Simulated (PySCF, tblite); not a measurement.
# CH₅As: metal-cation adducts, part 3 of 3

tblite 0.8.0 and PySCF 2.14.0. Atoms count from 0.

## 20. Harmonic vibrations (CH5AsRb+): PBE0-D3(BJ)/def2-SVP

What the job is given:

```
{"job": {"xc": "PBE0", "basis": "def2-SVP", "d3": "d3bj", "grid": 2, "kind": "hessian"}, "charge": 1, "multiplicity": 1}
C     -0.715779    -0.113379    -0.085767
As     1.188407    -0.008415    -0.515244
H     -1.263268     0.596630    -0.719990
H     -1.072944    -1.130108    -0.297471
H     -0.893454     0.125319     0.969968
H      1.493788     1.337307     0.114609
H      1.733109    -0.810434     0.651557
Rb     2.828000    -0.615125    -3.617768
```

Standard output:

```text
coarse grid: 32960 points
cycle   1  E = -2300.2715753816  dE = -3.484e+00  |g| = 3.145e-01  |ddm| = 2.740e+00
cycle   2  E = -2300.2833965496  dE = -1.182e-02  |g| = 2.407e-01  |ddm| = 6.174e-01
cycle   3  E = -2300.2954839212  dE = -1.209e-02  |g| = 6.437e-02  |ddm| = 2.524e-01
cycle   4  E = -2300.2966489415  dE = -1.165e-03  |g| = 9.676e-03  |ddm| = 7.307e-02
cycle   5  E = -2300.2966746633  dE = -2.572e-05  |g| = 2.379e-03  |ddm| = 1.050e-02
cycle   6  E = -2300.2966758157  dE = -1.152e-06  |g| = 2.365e-04  |ddm| = 2.477e-03
final grid: 65192 points
cycle   7  E = -2300.2966224245  dE = -1.311e-07  |g| = 1.971e-04  |ddm| = 1.179e-03
cycle   8  E = -2300.2966224263  dE = -1.847e-09  |g| = 1.977e-04  |ddm| = 3.877e-04
cycle   9  E = -2300.2966224316  dE = -5.292e-09  |g| = 1.413e-05  |ddm| = 1.851e-04
cycle  10  E = -2300.2966224317  dE = -3.638e-11  |g| = 5.074e-06  |ddm| = 1.736e-05
converged SCF energy = -2300.2966224317

mode    cm-1
  1      55.2
  2      81.2
  3     107.0
  4     217.9
  5     598.1
  6     659.3
  7     695.9
  8     925.8
  9     963.9
 10     994.6
 11    1285.6
 12    1437.0
 13    1442.7
 14    2256.1
 15    2268.2
 16    3084.6
 17    3201.6
 18    3215.1
ZPE 140.500  H(298)-E 159.366  G(298)-E 55.899 kJ/mol  S 347.03 J/(mol K)
```

Wall time 84 s (1 thread of Arm Neoverse V2, shared host); peak memory 1.4 GiB.

Zero-point energy 140.50 kJ/mol (xTB gave 133.26).

## 21. Single point (CH₅AsRb+): wB97X-D3(BJ)/def2-TZVP

Geometry: PBE0-D3(BJ)/def2-SVP.

The job, as its differences from that of step 20:

```diff
@@ -1,2 +1,2 @@
-{"job": {"xc": "PBE0", "basis": "def2-SVP", "d3": "d3bj", "grid": 2, "kind": "hessian"}, "charge": 1, "multiplicity": 1}
+{"job": {"kind": "sp", "xc": "wB97X", "basis": "def2-TZVP", "d3": "d3bj", "grid": 2}, "charge": 1, "multiplicity": 1}
 C     -0.715779    -0.113379    -0.085767
```

Standard output:

```text
coarse grid: 32960 points
cycle   1  E = -2300.9143386628  dE = -3.401e+00  |g| = 4.589e-01  |ddm| = 2.836e+00
cycle   2  E = -2300.9373002427  dE = -2.296e-02  |g| = 3.220e-01  |ddm| = 5.527e-01
cycle   3  E = -2300.9444872397  dE = -7.187e-03  |g| = 4.646e-02  |ddm| = 1.573e-01
cycle   4  E = -2300.9448322575  dE = -3.450e-04  |g| = 7.027e-03  |ddm| = 5.020e-02
cycle   5  E = -2300.9448633464  dE = -3.109e-05  |g| = 2.432e-03  |ddm| = 1.625e-02
cycle   6  E = -2300.9448670360  dE = -3.690e-06  |g| = 8.833e-04  |ddm| = 6.554e-03
final grid: 65192 points
cycle   7  E = -2300.9448124340  dE = -4.527e-07  |g| = 6.910e-04  |ddm| = 2.245e-03
cycle   8  E = -2300.9448124988  dE = -6.471e-08  |g| = 5.528e-04  |ddm| = 8.720e-04
cycle   9  E = -2300.9448125706  dE = -7.188e-08  |g| = 5.312e-05  |ddm| = 3.373e-04
cycle  10  E = -2300.9448125729  dE = -2.235e-09  |g| = 3.141e-05  |ddm| = 1.683e-04
converged SCF energy = -2300.9448125729
```

Run time: 5 s. Hardware: 1 thread of Arm Neoverse V2, shared host; peak memory 0.6 GiB.

## 22. Metal-cation adducts: wB97X-D3(BJ)/def2-TZVP

This step combines the energies above: geometries from PBE0-D3(BJ)/def2-SVP, zero-point and thermal terms from PBE0-D3(BJ)/def2-SVP.

What the job is given:

```
{"job": {"kind": "mc", "partners": ["Cu+", "Na+", "Rb+"], "geom": {"xc": "PBE0", "basis": "def2-SVP", "d3": "d3bj", "grid": 1}, "hess": 1, "level": {"xc": "wB97X", "basis": "def2-TZVP", "d3": "d3bj"}}, "charge": 0, "multiplicity": 1}
C     -0.773509    -0.108865    -0.055944
As     1.099364     0.031042    -0.660263
H     -1.375952     0.625018    -0.609624
H     -1.146438    -1.113024    -0.302430
H     -0.888308     0.066174     1.021173
H      1.404532     1.326539     0.087808
H      1.687013    -0.816968     0.465254
```

Output (the driver's rows laid out field by field):

```text
metal-cation adducts, wB97X-D3(BJ)/def2-TZVP // PBE0-D3(BJ)/def2-SVP

row 1
  formula                 CH5AsCu
  charge                  1
  multiplicity            1
  smiles                  C[AsH2].[Cu+]
  kept                    yes
  pieces                  1
  point_group             Cs
  partner                 Cu+
  start_atom              1
  bound_to                1 As 2.299
  nearest                 1 As 2.299
  parent_bonds_kept       yes
  electronic              268.47
  enthalpy                264.38
  free_energy             232.12
  partner_charge          0.65

row 2
  formula                 CH5AsNa
  charge                  1
  multiplicity            1
  smiles                  C[AsH2].[Na+]
  kept                    yes
  pieces                  1
  point_group             C1
  partner                 Na+
  start_atom              1
  bound_to                1 As 2.914
  nearest                 1 As 2.914
  parent_bonds_kept       yes
  electronic              104.76
  enthalpy                101.79
  free_energy             73.93
  partner_charge          0.873

row 3
  formula                 CH5AsRb
  charge                  1
  multiplicity            1
  smiles                  C[AsH2].[Rb+]
  kept                    yes
  pieces                  1
  point_group             Cs
  partner                 Rb+
  start_atom              1
  bound_to                1 As 3.561
  nearest                 1 As 3.561
  parent_bonds_kept       yes
  electronic              61.5
  enthalpy                59.12
  free_energy             32.69
```

Run time: 6.5 min. Hardware: 1 thread of Arm Neoverse V2, shared host.

Some single points behind these values are not shown above.

Energy given off on binding (kJ/mol, gas phase, 298 K for the thermal columns):

```tsv
partner	nearest atom	electronic	enthalpy	free energy
Cu+	As1, 2.30 Å	268.5	264.4	232.1
Na+	As1, 2.91 Å	104.8	101.8	73.9
Rb+	As1, 3.56 Å	61.5	59.1	32.7
```

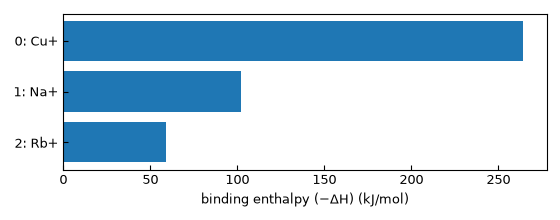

Energy given off on binding, as enthalpies.

## 23. Summary of results

This closing draws on all 3 parts.

```
                                            quantity                  value
           strongest single infrared mode (GFN2-xTB)  1922 cm⁻¹, 963 km/mol
                        zero-point energy (GFN2-xTB)          31.4 kcal/mol
                                         point group                     Cs
                rotational constants (main isotopes)  64.79, 8.84, 8.81 GHz
binding enthalpy (−ΔH), Cu+ (wB97X-D3(BJ)/def2-TZVP)           264.4 kJ/mol
binding enthalpy (−ΔH), Na+ (wB97X-D3(BJ)/def2-TZVP)           101.8 kJ/mol
binding enthalpy (−ΔH), Rb+ (wB97X-D3(BJ)/def2-TZVP)            59.1 kJ/mol
```

All 15 modes are real, so the xTB geometry is a minimum. The strongest single mode, at 1922 cm⁻¹, moves mainly H5 and H6. GFN2-xTB is a fitted tight-binding method: band positions and strengths are rough. Its intensities can rank the bands wrongly. Over 3 steps the energy fell by 0.024 eV; of the close pairs, As1–H6 changed most, 1.502 to 1.527 Å (PBE0/def2-SVP). Steps that list no spin-orbit terms leave them out, which matters at and beside the heavy atoms. At wB97X-D3(BJ)/def2-TZVP the binding enthalpy (−ΔH) runs from 59.1 kJ/mol (Rb+) to 264.4 kJ/mol (Cu+).
